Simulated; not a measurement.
## Molecular dynamics of GaPNH₇ (part 1 of 3)

The run: molecular dynamics of GaPNH₇. Method and program: RKS PBE0/def2-SVP.

It belongs to a series of runs on one base structure; here: dynamics from the highest image of the converged band.

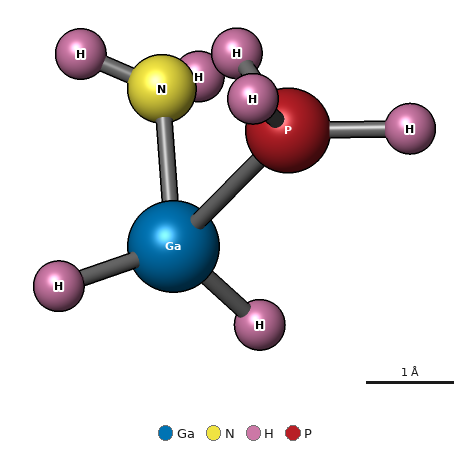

**Figure 1.** The structure as given in the input (ball-and-stick view, seen at a tilt). Sticks mark near contacts.

The input
```yaml
crystal:
  periodic: [false, false, false]
  atoms:
    - { symbol: Ga, position_ang: [0.052232, 0.228431, 0.16155] }
    - { symbol: "N", position_ang: [-0.082157, -0.194981, 2.083232] }
    - { symbol: H, position_ang: [-0.813223, -0.856107, 2.34726] }
    - { symbol: H, position_ang: [0.778321, -0.501507, 2.538029] }
    - { symbol: H, position_ang: [1.538085, 0.31636, -0.330541] }
    - { symbol: H, position_ang: [-1.175679, -0.299836, -0.657287] }
    - { symbol: P, position_ang: [-0.567841, 2.445135, 1.145098] }
    - { symbol: H, position_ang: [-1.832565, 3.078433, 1.066222] }
    - { symbol: H, position_ang: [0.289782, 3.559201, 1.318655] }
    - { symbol: H, position_ang: [-0.440055, 1.30517, 2.244682] }
basis:
  gaussian: { orbitals: def2-SVP }
hamiltonian:
  xc: pbe0
md:
  timestep: 0.5
  n_steps: 200
  ensemble: nve
  temperature: 100.0
  initial_velocities: maxwell_boltzmann
  seed: 9461
```

Run on 2 threads of Arm Neoverse V2, 24 GiB of memory available, shared host.

Run as:
```bash
dft run input.yaml --threads 2 --pin off --max-ram 3072MiB --backend cpu --events-out ev --progress --plain --runs-dir out
```

What the program printed
```
Engine: dft, aarch64-unknown-linux-gnu
Functional definition: PBE0
  parameter a = 0.25
  parameter kappa = 0.804
  parameter beta = 0.06672455060314922
  exchange = (1 - a)*pbe_x(kappa = kappa, mu = beta*pi^2/3) + a*exact_x
  correlation = pbe_c(beta = beta)
1056 factors; integrals over basis functions are off by at most 4.1e-4 eV
mean field evaluation 1: about -63241.6606 eV, gradient 5.2e1 eV
mean field evaluation 2: about -63230.5386 eV, gradient 8.4e1 eV
mean field evaluation 4: about -63246.9737 eV, gradient 4.2e0 eV
mean field evaluation 8: about -63247.0122 eV, gradient 2.4e-2 eV
mean field -63247.01224135 eV, -2324.2848295050 hartree, gradient 9.8e-6 eV, S^2 0.000000; 0 other end points of the search recorded, 0 dependent functions left out
the calculation of the forces begins
reference -63247.01227147 eV, -2324.2848306118 hartree; 30, 30 occupied and 69, 69 virtual orbitals, 1056 factors
md step     0: t =     0.00 fs  T =   100.0 K  F+E_penalty+E_count = -63247.01224135 eV  E_kin = 0.103408 eV  conserved = -63246.90883335 eV  (25 SCF iters)
these checks for a lower state are left out or cut short: starts, cluster_reference, orbital_swaps, neighbouring_geometries, increment
1056 factors; integrals over basis functions are off by at most 4.1e-4 eV
mean field evaluation 16: about -63246.9978 eV, gradient 5.5e-1 eV
mean field -63247.01008687 eV, -2324.2847503295 hartree, gradient 9.3e-6 eV, S^2 0.000000; 0 other end points of the search recorded, 0 dependent functions left out
the calculation of the forces begins
reference -63247.01011701 eV, -2324.2847514368 hartree; 30, 30 occupied and 69, 69 virtual orbitals, 1056 factors
md step     1: t =     0.50 fs  T =    98.0 K  F+E_penalty+E_count = -63247.01008687 eV  E_kin = 0.101294 eV  conserved = -63246.90879291 eV  (24 SCF iters)
[... from here on the SCF iterations and repeated set-up lines of each step are left out, up to the last step ...]
md step     2: t =     1.00 fs  T =    92.4 K  F+E_penalty+E_count = -63247.00421333 eV  E_kin = 0.095524 eV  conserved = -63246.90868953 eV  (24 SCF iters)
md step     3: t =     1.50 fs  T =    84.8 K  F+E_penalty+E_count = -63246.99622956 eV  E_kin = 0.087667 eV  conserved = -63246.90856238 eV  (24 SCF iters)
md step     4: t =     2.00 fs  T =    77.0 K  F+E_penalty+E_count = -63246.98811875 eV  E_kin = 0.079661 eV  conserved = -63246.90845772 eV  (24 SCF iters)
md step     5: t =     2.50 fs  T =    70.7 K  F+E_penalty+E_count = -63246.98151825 eV  E_kin = 0.073109 eV  conserved = -63246.90840954 eV  (24 SCF iters)
md step     6: t =     3.00 fs  T =    66.5 K  F+E_penalty+E_count = -63246.97719107 eV  E_kin = 0.068765 eV  conserved = -63246.90842564 eV  (23 SCF iters)
md step     7: t =     3.50 fs  T =    64.2 K  F+E_penalty+E_count = -63246.97490199 eV  E_kin = 0.066416 eV  conserved = -63246.90848647 eV  (24 SCF iters)
md step     8: t =     4.00 fs  T =    63.0 K  F+E_penalty+E_count = -63246.97371472 eV  E_kin = 0.065158 eV  conserved = -63246.90855707 eV  (24 SCF iters)
md step     9: t =     4.50 fs  T =    61.8 K  F+E_penalty+E_count = -63246.97253463 eV  E_kin = 0.063931 eV  conserved = -63246.90860337 eV  (23 SCF iters)
md step    10: t =     5.00 fs  T =    60.0 K  F+E_penalty+E_count = -63246.97064066 eV  E_kin = 0.062035 eV  conserved = -63246.90860608 eV  (23 SCF iters)
md step    11: t =     5.50 fs  T =    57.5 K  F+E_penalty+E_count = -63246.96798698 eV  E_kin = 0.059420 eV  conserved = -63246.90856739 eV  (24 SCF iters)
md step    12: t =     6.00 fs  T =    54.8 K  F+E_penalty+E_count = -63246.96516844 eV  E_kin = 0.056659 eV  conserved = -63246.90850919 eV  (24 SCF iters)
md step    13: t =     6.50 fs  T =    52.8 K  F+E_penalty+E_count = -63246.96307983 eV  E_kin = 0.054617 eV  conserved = -63246.90846312 eV  (24 SCF iters)
md step    14: t =     7.00 fs  T =    52.2 K  F+E_penalty+E_count = -63246.96242570 eV  E_kin = 0.053970 eV  conserved = -63246.90845546 eV  (23 SCF iters)
md step    15: t =     7.50 fs  T =    53.0 K  F+E_penalty+E_count = -63246.96331433 eV  E_kin = 0.054820 eV  conserved = -63246.90849419 eV  (24 SCF iters)
md step    16: t =     8.00 fs  T =    54.7 K  F+E_penalty+E_count = -63246.96514152 eV  E_kin = 0.056578 eV  conserved = -63246.90856303 eV  (23 SCF iters)
md step    17: t =     8.50 fs  T =    56.3 K  F+E_penalty+E_count = -63246.96684092 eV  E_kin = 0.058211 eV  conserved = -63246.90862962 eV  (24 SCF iters)
md step    18: t =     9.00 fs  T =    56.8 K  F+E_penalty+E_count = -63246.96738754 eV  E_kin = 0.058727 eV  conserved = -63246.90866031 eV  (24 SCF iters)
md step    19: t =     9.50 fs  T =    55.8 K  F+E_penalty+E_count = -63246.96632017 eV  E_kin = 0.057684 eV  conserved = -63246.90863573 eV  (25 SCF iters)
md step    20: t =    10.00 fs  T =    53.6 K  F+E_penalty+E_count = -63246.96403757 eV  E_kin = 0.055477 eV  conserved = -63246.90856099 eV  (27 SCF iters)
md step    21: t =    10.50 fs  T =    51.5 K  F+E_penalty+E_count = -63246.96171913 eV  E_kin = 0.053255 eV  conserved = -63246.90846375 eV  (25 SCF iters)
md step    22: t =    11.00 fs  T =    50.8 K  F+E_penalty+E_count = -63246.96088755 eV  E_kin = 0.052504 eV  conserved = -63246.90838399 eV  (25 SCF iters)
md step    23: t =    11.50 fs  T =    52.6 K  F+E_penalty+E_count = -63246.96279009 eV  E_kin = 0.054435 eV  conserved = -63246.90835491 eV  (25 SCF iters)
md step    24: t =    12.00 fs  T =    57.5 K  F+E_penalty+E_count = -63246.96788400 eV  E_kin = 0.059497 eV  conserved = -63246.90838673 eV  (25 SCF iters)
md step    25: t =    12.50 fs  T =    65.0 K  F+E_penalty+E_count = -63246.97568078 eV  E_kin = 0.067220 eV  conserved = -63246.90846056 eV  (24 SCF iters)
md step    26: t =    13.00 fs  T =    74.0 K  F+E_penalty+E_count = -63246.98503962 eV  E_kin = 0.076503 eV  conserved = -63246.90853644 eV  (24 SCF iters)
md step    27: t =    13.50 fs  T =    83.4 K  F+E_penalty+E_count = -63246.99478497 eV  E_kin = 0.086213 eV  conserved = -63246.90857227 eV  (26 SCF iters)
md step    28: t =    14.00 fs  T =    92.7 K  F+E_penalty+E_count = -63247.00437295 eV  E_kin = 0.095833 eV  conserved = -63246.90853949 eV  (26 SCF iters)
md step    29: t =    14.50 fs  T =   102.4 K  F+E_penalty+E_count = -63247.01433704 eV  E_kin = 0.105902 eV  conserved = -63246.90843488 eV  (25 SCF iters)
md step    30: t =    15.00 fs  T =   114.2 K  F+E_penalty+E_count = -63247.02633791 eV  E_kin = 0.118055 eV  conserved = -63246.90828246 eV  (26 SCF iters)
md step    31: t =    15.50 fs  T =   130.2 K  F+E_penalty+E_count = -63247.04279590 eV  E_kin = 0.134671 eV  conserved = -63246.90812458 eV  (25 SCF iters)
md step    32: t =    16.00 fs  T =   153.0 K  F+E_penalty+E_count = -63247.06623703 eV  E_kin = 0.158229 eV  conserved = -63246.90800806 eV  (25 SCF iters)
md step    33: t =    16.50 fs  T =   184.3 K  F+E_penalty+E_count = -63247.09857980 eV  E_kin = 0.190609 eV  conserved = -63246.90797049 eV  (26 SCF iters)
md step    34: t =    17.00 fs  T =   224.9 K  F+E_penalty+E_count = -63247.14058351 eV  E_kin = 0.232548 eV  conserved = -63246.90803572 eV  (25 SCF iters)
md step    35: t =    17.50 fs  T =   274.0 K  F+E_penalty+E_count = -63247.19152828 eV  E_kin = 0.283302 eV  conserved = -63246.90822657 eV  (25 SCF iters)
md step    36: t =    18.00 fs  T =   329.2 K  F+E_penalty+E_count = -63247.24895555 eV  E_kin = 0.340368 eV  conserved = -63246.90858767 eV  (25 SCF iters)
md step    37: t =    18.50 fs  T =   385.8 K  F+E_penalty+E_count = -63247.30815217 eV  E_kin = 0.398955 eV  conserved = -63246.90919734 eV  (24 SCF iters)
md step    38: t =    19.00 fs  T =   436.3 K  F+E_penalty+E_count = -63247.36124886 eV  E_kin = 0.451122 eV  conserved = -63246.91012637 eV  (24 SCF iters)
md step    39: t =    19.50 fs  T =   469.3 K  F+E_penalty+E_count = -63247.39661742 eV  E_kin = 0.485331 eV  conserved = -63246.91128684 eV  (24 SCF iters)
md step    40: t =    20.00 fs  T =   472.5 K  F+E_penalty+E_count = -63247.40078121 eV  E_kin = 0.488598 eV  conserved = -63246.91218318 eV  (25 SCF iters)
md step    41: t =    20.50 fs  T =   439.3 K  F+E_penalty+E_count = -63247.36612393 eV  E_kin = 0.454281 eV  conserved = -63246.91184311 eV  (24 SCF iters)
md step    42: t =    21.00 fs  T =   381.8 K  F+E_penalty+E_count = -63247.30436652 eV  E_kin = 0.394808 eV  conserved = -63246.90955804 eV  (25 SCF iters)
md step    43: t =    21.50 fs  T =   336.4 K  F+E_penalty+E_count = -63247.25428999 eV  E_kin = 0.347879 eV  conserved = -63246.90641138 eV  (24 SCF iters)
md step    44: t =    22.00 fs  T =   346.6 K  F+E_penalty+E_count = -63247.26367756 eV  E_kin = 0.358393 eV  conserved = -63246.90528472 eV  (25 SCF iters)
md step    45: t =    22.50 fs  T =   426.7 K  F+E_penalty+E_count = -63247.34877738 eV  E_kin = 0.441195 eV  conserved = -63246.90758214 eV  (25 SCF iters)
md step    46: t =    23.00 fs  T =   545.8 K  F+E_penalty+E_count = -63247.47559486 eV  E_kin = 0.564405 eV  conserved = -63246.91119010 eV  (26 SCF iters)
md step    47: t =    23.50 fs  T =   653.4 K  F+E_penalty+E_count = -63247.58893090 eV  E_kin = 0.675618 eV  conserved = -63246.91331314 eV  (25 SCF iters)
md step    48: t =    24.00 fs  T =   715.0 K  F+E_penalty+E_count = -63247.65264138 eV  E_kin = 0.739361 eV  conserved = -63246.91328079 eV  (25 SCF iters)
md step    49: t =    24.50 fs  T =   725.3 K  F+E_penalty+E_count = -63247.66202266 eV  E_kin = 0.750013 eV  conserved = -63246.91200979 eV  (25 SCF iters)
md step    50: t =    25.00 fs  T =   698.1 K  F+E_penalty+E_count = -63247.63244659 eV  E_kin = 0.721933 eV  conserved = -63246.91051354 eV  (25 SCF iters)
md step    51: t =    25.50 fs  T =   653.0 K  F+E_penalty+E_count = -63247.58460398 eV  E_kin = 0.675295 eV  conserved = -63246.90930920 eV  (25 SCF iters)
md step    52: t =    26.00 fs  T =   606.9 K  F+E_penalty+E_count = -63247.53613463 eV  E_kin = 0.627633 eV  conserved = -63246.90850153 eV  (25 SCF iters)
md step    53: t =    26.50 fs  T =   571.9 K  F+E_penalty+E_count = -63247.49934761 eV  E_kin = 0.591340 eV  conserved = -63246.90800729 eV  (25 SCF iters)
md step    54: t =    27.00 fs  T =   555.4 K  F+E_penalty+E_count = -63247.48201424 eV  E_kin = 0.574306 eV  conserved = -63246.90770844 eV  (25 SCF iters)
md step    55: t =    27.50 fs  T =   562.2 K  F+E_penalty+E_count = -63247.48891862 eV  E_kin = 0.581393 eV  conserved = -63246.90752553 eV  (25 SCF iters)
md step    56: t =    28.00 fs  T =   595.2 K  F+E_penalty+E_count = -63247.52296331 eV  E_kin = 0.615518 eV  conserved = -63246.90744531 eV  (26 SCF iters)
md step    57: t =    28.50 fs  T =   655.5 K  F+E_penalty+E_count = -63247.58534072 eV  E_kin = 0.677811 eV  conserved = -63246.90753017 eV  (25 SCF iters)
md step    58: t =    29.00 fs  T =   741.4 K  F+E_penalty+E_count = -63247.67460661 eV  E_kin = 0.766685 eV  conserved = -63246.90792173 eV  (26 SCF iters)
md step    59: t =    29.50 fs  T =   846.9 K  F+E_penalty+E_count = -63247.78464121 eV  E_kin = 0.875813 eV  conserved = -63246.90882822 eV  (26 SCF iters)
md step    60: t =    30.00 fs  T =   958.7 K  F+E_penalty+E_count = -63247.90180345 eV  E_kin = 0.991352 eV  conserved = -63246.91045139 eV  (26 SCF iters)
md step    61: t =    30.50 fs  T =  1053.9 K  F+E_penalty+E_count = -63248.00258602 eV  E_kin = 1.089823 eV  conserved = -63246.91276299 eV  (24 SCF iters)
md step    62: t =    31.00 fs  T =  1102.7 K  F+E_penalty+E_count = -63248.05531374 eV  E_kin = 1.140252 eV  conserved = -63246.91506137 eV  (26 SCF iters)
md step    63: t =    31.50 fs  T =  1079.8 K  F+E_penalty+E_count = -63248.03217198 eV  E_kin = 1.116581 eV  conserved = -63246.91559119 eV  (24 SCF iters)
md step    64: t =    32.00 fs  T =   989.2 K  F+E_penalty+E_count = -63247.93528583 eV  E_kin = 1.022863 eV  conserved = -63246.91242302 eV  (24 SCF iters)
md step    65: t =    32.50 fs  T =   884.1 K  F+E_penalty+E_count = -63247.82087004 eV  E_kin = 0.914239 eV  conserved = -63246.90663106 eV  (24 SCF iters)
md step    66: t =    33.00 fs  T =   845.0 K  F+E_penalty+E_count = -63247.77757683 eV  E_kin = 0.873844 eV  conserved = -63246.90373311 eV  (25 SCF iters)
md step    67: t =    33.50 fs  T =   909.6 K  F+E_penalty+E_count = -63247.84777686 eV  E_kin = 0.940621 eV  conserved = -63246.90715560 eV  (26 SCF iters)
md step    68: t =    34.00 fs  T =  1033.5 K  F+E_penalty+E_count = -63247.98160011 eV  E_kin = 1.068729 eV  conserved = -63246.91287107 eV  (24 SCF iters)
md step    69: t =    34.50 fs  T =  1136.7 K  F+E_penalty+E_count = -63248.09114516 eV  E_kin = 1.175434 eV  conserved = -63246.91571152 eV  (24 SCF iters)
md step    70: t =    35.00 fs  T =  1170.3 K  F+E_penalty+E_count = -63248.12521713 eV  E_kin = 1.210137 eV  conserved = -63246.91508054 eV  (24 SCF iters)
md step    71: t =    35.50 fs  T =  1132.8 K  F+E_penalty+E_count = -63248.08428686 eV  E_kin = 1.171372 eV  conserved = -63246.91291517 eV  (24 SCF iters)
md step    72: t =    36.00 fs  T =  1049.1 K  F+E_penalty+E_count = -63247.99559679 eV  E_kin = 1.084852 eV  conserved = -63246.91074488 eV  (26 SCF iters)
md step    73: t =    36.50 fs  T =   948.6 K  F+E_penalty+E_count = -63247.88997500 eV  E_kin = 0.980877 eV  conserved = -63246.90909770 eV  (26 SCF iters)
md step    74: t =    37.00 fs  T =   855.2 K  F+E_penalty+E_count = -63247.79227462 eV  E_kin = 0.884308 eV  conserved = -63246.90796622 eV  (26 SCF iters)
md step    75: t =    37.50 fs  T =   786.2 K  F+E_penalty+E_count = -63247.72021460 eV  E_kin = 0.812984 eV  conserved = -63246.90723046 eV  (26 SCF iters)
md step    76: t =    38.00 fs  T =   753.0 K  F+E_penalty+E_count = -63247.68550901 eV  E_kin = 0.778674 eV  conserved = -63246.90683517 eV  (26 SCF iters)
md step    77: t =    38.50 fs  T =   761.6 K  F+E_penalty+E_count = -63247.69439199 eV  E_kin = 0.787563 eV  conserved = -63246.90682851 eV  (26 SCF iters)
md step    78: t =    39.00 fs  T =   811.8 K  F+E_penalty+E_count = -63247.74678964 eV  E_kin = 0.839435 eV  conserved = -63246.90735445 eV  (26 SCF iters)
md step    79: t =    39.50 fs  T =   895.1 K  F+E_penalty+E_count = -63247.83423021 eV  E_kin = 0.925608 eV  conserved = -63246.90862230 eV  (26 SCF iters)
md step    80: t =    40.00 fs  T =   992.4 K  F+E_penalty+E_count = -63247.93707393 eV  E_kin = 1.026268 eV  conserved = -63246.91080585 eV  (26 SCF iters)
md step    81: t =    40.50 fs  T =  1072.5 K  F+E_penalty+E_count = -63248.02285004 eV  E_kin = 1.109100 eV  conserved = -63246.91375022 eV  (25 SCF iters)
md step    82: t =    41.00 fs  T =  1096.6 K  F+E_penalty+E_count = -63248.05034391 eV  E_kin = 1.133948 eV  conserved = -63246.91639635 eV  (25 SCF iters)
md step    83: t =    41.50 fs  T =  1035.8 K  F+E_penalty+E_count = -63247.98744528 eV  E_kin = 1.071059 eV  conserved = -63246.91638616 eV  (26 SCF iters)
md step    84: t =    42.00 fs  T =   903.2 K  F+E_penalty+E_count = -63247.84565040 eV  E_kin = 0.934020 eV  conserved = -63246.91163016 eV  (25 SCF iters)
md step    85: t =    42.50 fs  T =   773.3 K  F+E_penalty+E_count = -63247.70436105 eV  E_kin = 0.799646 eV  conserved = -63246.90471535 eV  (25 SCF iters)
md step    86: t =    43.00 fs  T =   738.6 K  F+E_penalty+E_count = -63247.66674322 eV  E_kin = 0.763734 eV  conserved = -63246.90300896 eV  (25 SCF iters)
md step    87: t =    43.50 fs  T =   821.0 K  F+E_penalty+E_count = -63247.75751957 eV  E_kin = 0.848996 eV  conserved = -63246.90852318 eV  (25 SCF iters)
md step    88: t =    44.00 fs  T =   949.3 K  F+E_penalty+E_count = -63247.89626948 eV  E_kin = 0.981615 eV  conserved = -63246.91465484 eV  (25 SCF iters)
md step    89: t =    44.50 fs  T =  1034.8 K  F+E_penalty+E_count = -63247.98652223 eV  E_kin = 1.070032 eV  conserved = -63246.91649023 eV  (25 SCF iters)
md step    90: t =    45.00 fs  T =  1039.7 K  F+E_penalty+E_count = -63247.98994001 eV  E_kin = 1.075085 eV  conserved = -63246.91485485 eV  (25 SCF iters)
md step    91: t =    45.50 fs  T =   976.6 K  F+E_penalty+E_count = -63247.92208502 eV  E_kin = 1.009886 eV  conserved = -63246.91219877 eV  (25 SCF iters)
md step    92: t =    46.00 fs  T =   878.8 K  F+E_penalty+E_count = -63247.81862494 eV  E_kin = 0.908721 eV  conserved = -63246.90990353 eV  (25 SCF iters)
md step    93: t =    46.50 fs  T =   778.3 K  F+E_penalty+E_count = -63247.71317061 eV  E_kin = 0.804866 eV  conserved = -63246.90830451 eV  (26 SCF iters)
md step    94: t =    47.00 fs  T =   699.1 K  F+E_penalty+E_count = -63247.63029443 eV  E_kin = 0.722970 eV  conserved = -63246.90732478 eV  (26 SCF iters)
md step    95: t =    47.50 fs  T =   656.3 K  F+E_penalty+E_count = -63247.58550188 eV  E_kin = 0.678659 eV  conserved = -63246.90684278 eV  (26 SCF iters)
md step    96: t =    48.00 fs  T =   657.3 K  F+E_penalty+E_count = -63247.58650446 eV  E_kin = 0.679690 eV  conserved = -63246.90681452 eV  (25 SCF iters)
md step    97: t =    48.50 fs  T =   702.4 K  F+E_penalty+E_count = -63247.63366314 eV  E_kin = 0.726365 eV  conserved = -63246.90729780 eV  (25 SCF iters)
md step    98: t =    49.00 fs  T =   784.0 K  F+E_penalty+E_count = -63247.71911956 eV  E_kin = 0.810682 eV  conserved = -63246.90843735 eV  (25 SCF iters)
md step    99: t =    49.50 fs  T =   884.4 K  F+E_penalty+E_count = -63247.82489953 eV  E_kin = 0.914512 eV  conserved = -63246.91038768 eV  (25 SCF iters)
md step   100: t =    50.00 fs  T =   975.0 K  F+E_penalty+E_count = -63247.92135761 eV  E_kin = 1.008273 eV  conserved = -63246.91308458 eV  (25 SCF iters)
md step   101: t =    50.50 fs  T =  1019.1 K  F+E_penalty+E_count = -63247.96963122 eV  E_kin = 1.053855 eV  conserved = -63246.91577626 eV  (25 SCF iters)
md step   102: t =    51.00 fs  T =   984.7 K  F+E_penalty+E_count = -63247.93485173 eV  E_kin = 1.018288 eV  conserved = -63246.91656394 eV  (25 SCF iters)
md step   103: t =    51.50 fs  T =   871.9 K  F+E_penalty+E_count = -63247.81487119 eV  E_kin = 0.901632 eV  conserved = -63246.91323884 eV  (25 SCF iters)
md step   104: t =    52.00 fs  T =   736.6 K  F+E_penalty+E_count = -63247.66851264 eV  E_kin = 0.761746 eV  conserved = -63246.90676643 eV  (25 SCF iters)
md step   105: t =    52.50 fs  T =   668.7 K  F+E_penalty+E_count = -63247.59466736 eV  E_kin = 0.691462 eV  conserved = -63246.90320559 eV  (25 SCF iters)
md step   106: t =    53.00 fs  T =   714.5 K  F+E_penalty+E_count = -63247.64547147 eV  E_kin = 0.738868 eV  conserved = -63246.90660354 eV  (25 SCF iters)
```

The PBE0/def2-SVP dynamics run behind this (10 atoms in its input) took 6.5 min on 2 threads of Arm Neoverse V2. The machine was shared, so the time is rough. The program was a development build.
